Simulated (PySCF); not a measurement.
Run report: CH₇AsSi, NMR shielding calculation

- system: CH₇AsSi, SMILES C[AsH][SiH3]
- method: GIAO PBE/pcSseg-1 NMR shielding, non-relativistic, gas phase (PySCF 2.14.0)

The geometry comes from this level: PBE0-D3(BJ)/def2-SVP. Figures and captions count atoms from 1; the log counts them from 0 in places.

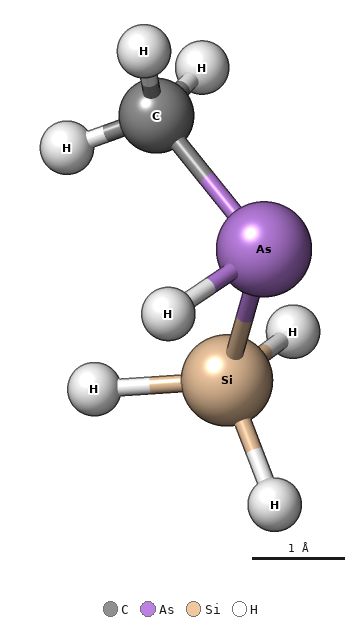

Figure 1. The input geometry (ball-and-stick view, seen at an oblique angle).

**Input**
```
{"job": {"kind": "nmr", "xc": "PBE", "basis": "pcSseg-1", "pop": false}, "charge": 0, "multiplicity": 1}
C     -1.558997    -0.472570    -0.087683
As    -0.234589     0.446138    -1.238437
Si     1.623476     0.107398     0.189619
H     -1.490865    -0.177558     0.967703
H     -2.565908    -0.244129    -0.464416
H     -1.397915    -1.556630    -0.171855
H     -0.473945     1.846646    -0.676878
H      2.761289     0.967134    -0.256565
H      2.039521    -1.325735     0.096065
H      1.306815     0.413961     1.619919
```

The first line tells a small driver script what to run in PySCF; the rest is the geometry in Å.

Machine: 1 CPU thread, shared host.

Command:
```bash
OMP_NUM_THREADS=1 python <driver script> task.json out
```

**What the program printed**
```
coarse grid: 36232 points
cycle   1  E = -2566.8256327642  dE = -9.506e-01  |g| = 9.067e-01  |ddm| = 2.836e+00
cycle   2  E = -2566.7486402891  dE =  7.699e-02  |g| = 9.368e-01  |ddm| = 9.298e-01
cycle   3  E = -2566.8614485074  dE = -1.128e-01  |g| = 2.902e-01  |ddm| = 8.777e-01
cycle   4  E = -2566.8846087369  dE = -2.316e-02  |g| = 6.089e-02  |ddm| = 3.436e-01
cycle   5  E = -2566.8852997952  dE = -6.911e-04  |g| = 1.166e-02  |ddm| = 5.795e-02
cycle   6  E = -2566.8853256010  dE = -2.581e-05  |g| = 4.052e-03  |ddm| = 2.288e-02
cycle   7  E = -2566.8853315194  dE = -5.918e-06  |g| = 7.105e-04  |ddm| = 8.231e-03
final grid: 73816 points
cycle   8  E = -2566.8853450763  dE =  1.911e-07  |g| = 1.031e-03  |ddm| = 3.147e-03
cycle   9  E = -2566.8853444252  dE =  6.512e-07  |g| = 1.724e-03  |ddm| = 4.547e-03
cycle  10  E = -2566.8853455153  dE = -1.090e-06  |g| = 1.726e-04  |ddm| = 2.693e-03
cycle  11  E = -2566.8853455219  dE = -6.594e-09  |g| = 3.392e-05  |ddm| = 2.010e-04
cycle  12  E = -2566.8853455222  dE = -3.170e-10  |g| = 1.114e-05  |ddm| = 4.430e-05
```

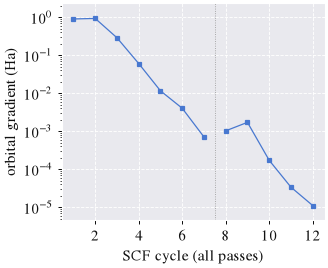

Figure 2. Convergence of the self-consistent field: orbital gradient against the SCF cycle. The dotted line marks the change from a coarse to the final integration grid. The first 7 cycles use a coarse grid, the final grid takes over at cycle 8, and the field converges after 12 cycles in all.

```
converged SCF energy = -2566.8853455222

GIAO shielding tensors (ppm)
atom      isotropic    diamagn.    paramagn.     s11        s22        s33       span
  0 C      177.767     248.403     -70.636    171.229    174.452    187.619     16.390
  1 As    1716.240    2876.047   -1159.807   1545.769   1657.082   1945.868    400.099
  2 Si     406.208     880.218    -474.010    361.881    400.503    456.239     94.358
  3 H       29.882      30.410      -0.527     23.941     27.974     37.731     13.790
  4 H       30.139      28.475       1.664     24.226     27.250     38.941     14.715
  5 H       30.601      29.806       0.795     25.676     27.760     38.366     12.690
  6 H       28.605      29.483      -0.878     22.036     24.141     39.638     17.602
  7 H       27.022      28.120      -1.097     23.471     24.549     33.046      9.575
  8 H       27.237      28.566      -1.329     23.941     25.088     32.682      8.741
  9 H       27.026      28.795      -1.770     23.458     24.938     32.682      9.224
```

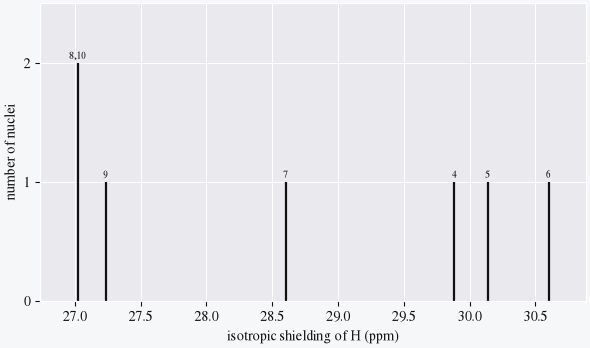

Figure 3. Isotropic shieldings of the hydrogen nuclei in this fixed geometry, labelled by atom number; shielding grows to the right, so chemical shift grows to the left. The least shielded is H8 (27.0 ppm), the most shielded H6 (30.6 ppm).

**Key numbers**

```json
{"quantity": "outcome", "value": "converged"}
{"quantity": "total energy", "value": "−2566.885346 hartree"}
{"quantity": "HOMO", "value": "−6.06 eV"}
{"quantity": "LUMO", "value": "−0.64 eV"}
{"quantity": "dipole moment", "value": "0.96 D"}
{"quantity": "isotropic shielding, C", "value": "177.8 ppm"}
{"quantity": "isotropic shielding, As", "value": "1716.2 ppm"}
{"quantity": "isotropic shielding, Si", "value": "406.2 ppm"}
{"quantity": "isotropic shielding, H", "value": "27.0 to 30.6 ppm"}
{"quantity": "wall time", "value": "9.5 s"}
{"quantity": "peak memory", "value": "0.6 GiB"}
```

**Notes**

Spin–orbit coupling is left out, which matters for the heavy atoms.

Hardware used: one thread of Intel Xeon Platinum 8488C. The machine was shared with other jobs.
